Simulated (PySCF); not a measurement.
**C3H4O2 (SMILES C=CC(=O)O): density, localisation and related maps**

```tsv
atom	x (Å)	y (Å)	z (Å)
C	-1.5228	0.4386	-0.2309
C	-0.4990	-0.4084	-0.1133
C	0.8922	0.0748	-0.2804
O	1.2158	1.2114	-0.5159
O	1.7814	-0.9183	-0.1375
H	-1.3321	1.4931	-0.4515
H	-2.5574	0.1086	-0.1128
H	-0.6361	-1.4703	0.1057
H	2.6570	-0.5194	-0.2557
```

Geometry: PBE0-D3(BJ)/def2-SVP.

Computed with PySCF 2.14.0, PBE0/pcSseg-1, SCF density, in a chloroform solvent model, non-relativistic.

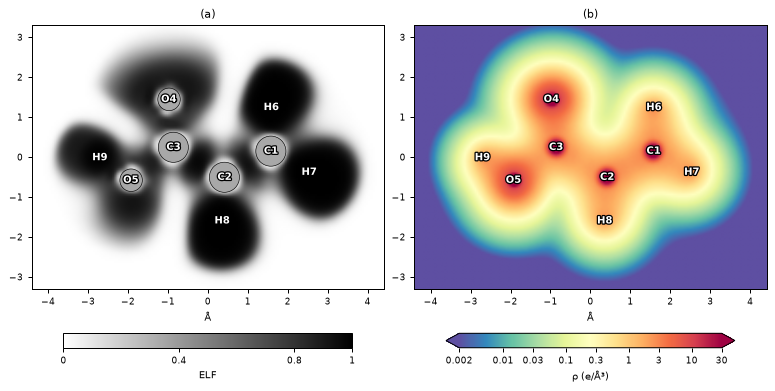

Figure 1. (a) electron localisation function; (b) total electron density on the molecular plane. Grey discs cover the atomic cores in the ELF map.

> What does the map show?

Atoms in the plane: C, O and H. C–O (1.21 Å): ρ is about 3.3 e/Å³ halfway; the ELF peaks at about 0.85 between the atoms: a multiple bond. C–C (1.33 Å): ρ at the midpoint is about 2.3 e/Å³; the ELF peaks at about 0.95 between the atoms: a short, multiple covalent bond. O–H (0.97 Å): the density is about 3.7 e/Å³ at the midpoint; the ELF climbs to about 1 towards the hydrogen, as it does in any bond to H: a covalent bond by its length. C–O (1.34 Å): ρ is about 2.5 e/Å³ halfway; the ELF peaks at about 0.90 between the atoms; a shared but strongly polarised pair. C–C (1.48 Å): ρ is about 1.8 e/Å³ halfway; the ELF peaks at about 0.95 between the atoms, as expected for localised, covalent bonding. The ELF also peaks beside O5 and O4, away from the bonds: lone-pair regions.

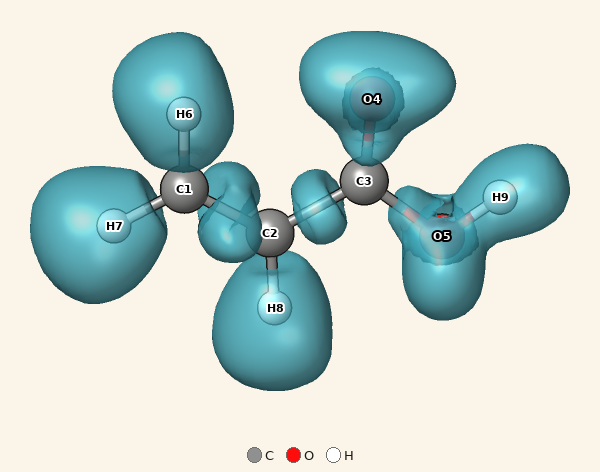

Figure 2. Isosurface of the ELF at 0.75 (cyan), seen at a tilt. Only the valence region is drawn (cores and ρ < 0.01 e/Å³ removed).

> Describe the localisation domains.

The surface consists of two regions between bonded C–C atoms (shared pairs), three regions around hydrogen nuclei, one region on O in which the atom's valence shell and bonds are merged and one joined region spread over several atoms (H, O), in which their bonds and any lone pairs are merged.

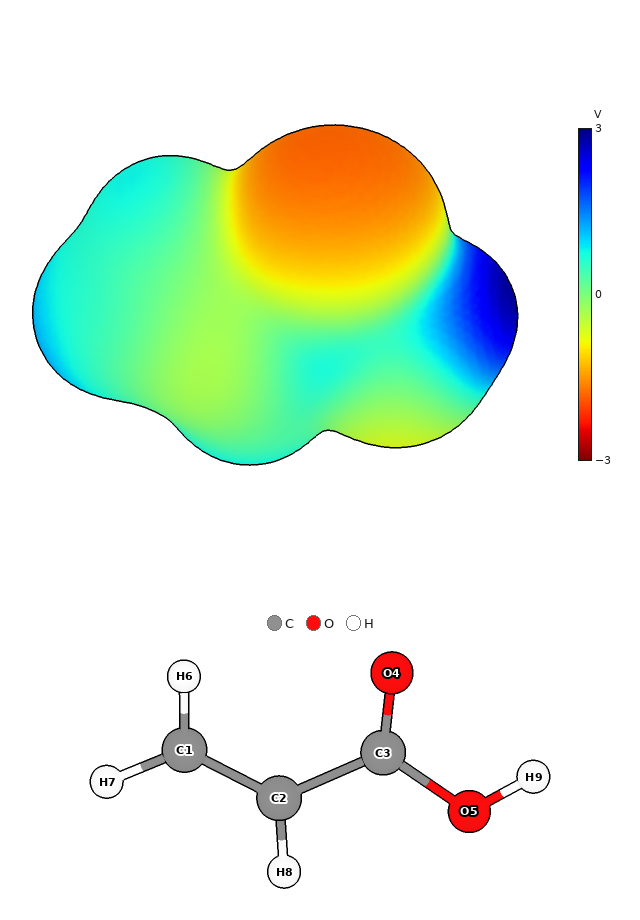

Figure 3. The electrostatic potential painted on the density surface at 0.002 e/bohr³, seen at a tilt; the colour scale runs from red (negative) to blue (positive). The bare structure is drawn below in the same view.

> Describe the electrostatic potential map.

The most negative region (about −1.8 V, or −42 kcal/mol for a unit charge) lies over O4, the most positive (about +2.7 V, or +62 kcal/mol for a unit charge) over H9. O4 is a likely acceptor of a hydrogen bond.

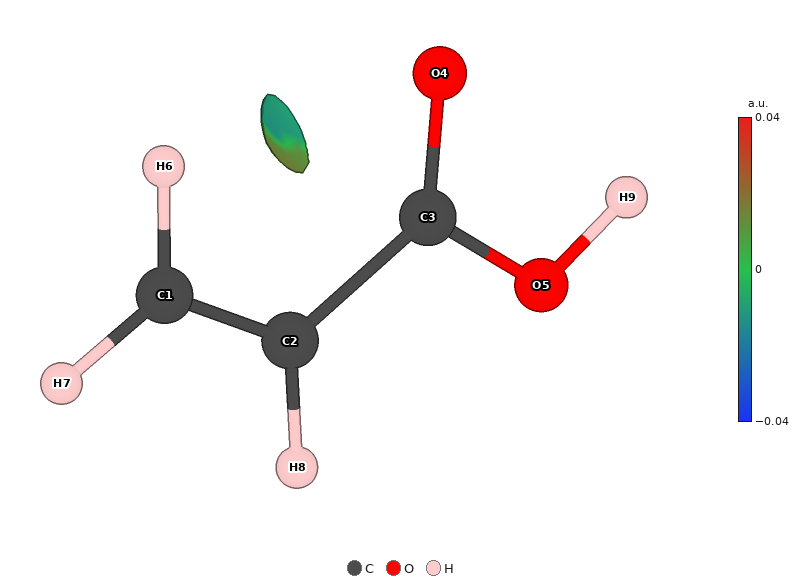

Figure 4. Non-covalent interaction (NCI) plot: the surface where the reduced density gradient is 0.5, for densities under 0.05 a.u., coloured by sign(λ₂)ρ; seen at a tilt.

> What holds or crowds the atoms apart from the covalent bonds?

Near H6, O4 and C1: mostly steric crowding (olive to red).

The PBE0/pcSseg-1 NMR shielding run behind this (9 atoms in its input) needed 7.4 s of wall time on one thread of Arm Neoverse V2, with a peak memory of 0.51 GiB. The host was shared with other jobs, which can slow a run.
